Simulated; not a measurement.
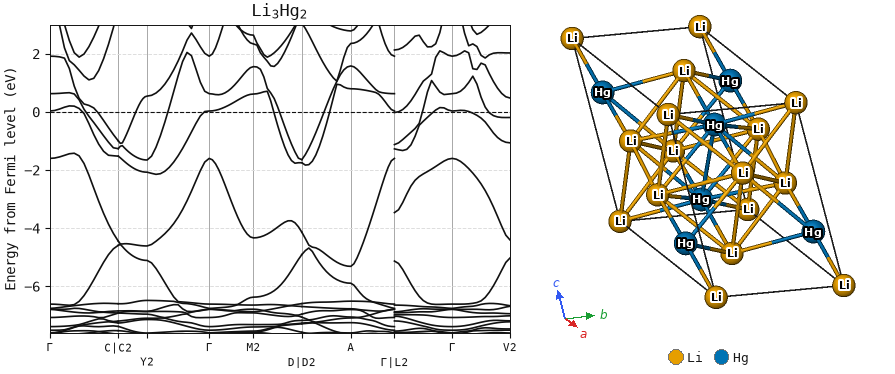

Band structure, beside the structure. Energies are counted from the Fermi level.

Input of the run:

```
crystal:
  lattice:
    - [4.62604934, -2.104425237, -0.0183776568]
    - [4.62604934, 2.104425237, -0.0183776568]
    - [-4.6219825581, 0.0, 4.7142855882]
  atoms:
    - { symbol: Li, position: [0.8031562295, 0.8031562295, 0.3882075381] }
    - { symbol: Li, position: [0.1968437705, 0.1968437705, 0.6117924619] }
    - { symbol: Li, position: [0.0, 0.0, 0.0] }
    - { symbol: Hg, position: [0.4203863955, 0.4203863955, 0.2059841048] }
    - { symbol: Hg, position: [0.5796136045, 0.5796136045, 0.7940158952] }
basis:
  ecutwfc: 420
kpoints:
  mp_grid: { grid: [10, 10, 8] }
  band_path:
    path:
      - [[0.0, 0.0, 0.0], [0.35162613, -0.35162613, 0.0]]
      - [[-0.35162613, -0.64837387, 1.0], [-0.5, -0.5, 1.0], [0.0, 0.0, 0.0], [-0.5, -0.5, 0.5], [-0.25152706, -0.74847294, 0.5]]
      - [[0.25152706, -0.25152706, -0.5], [0.0, 0.0, -0.5], [0.0, 0.0, 0.0]]
      - [[0.0, -0.5, 0.0], [0.0, 0.0, 0.0], [0.0, -0.5, 0.5]]
    npoints: 14
hamiltonian:
  xc: pbesol
scf:
  occupations: { method: gaussian, width: 0.1 }
  n_extra_bands: 12
output:
  forces: true
  stress: true
  eigenvalues: true
  populations: true
  dos: { projected: true, de: 0.02, nscf_kmesh: { grid: [12, 12, 10] } }
  bader: true
  write_density: true
  write_potential: true
  elf: true
  volumetric_format: npy
```

Command:
```bash
dft run input.yaml --threads 1 --pin off --max-ram 3072MiB --backend cpu --events-out ev --progress --plain --runs-dir out
```

### Is there a gap at the Fermi level?

A metal: 3 bands cross the Fermi level along this path.

### Which levels at M2 lie nearest to the Fermi level?

At M2 the nearest levels lie 4.33 eV below and 0.61 eV above the Fermi level.

The structure is an invented one, so it need not be a known or stable phase. Spin-orbit coupling is left out, which matters for Hg.

The PBEsol single point behind this (5 atoms in its input) took 3.2 min of wall time on one thread of Intel Xeon Platinum 8259CL (Skylake/Cascade Lake), with a peak memory of 1.1 GiB. The host was shared, and the program was a development build.
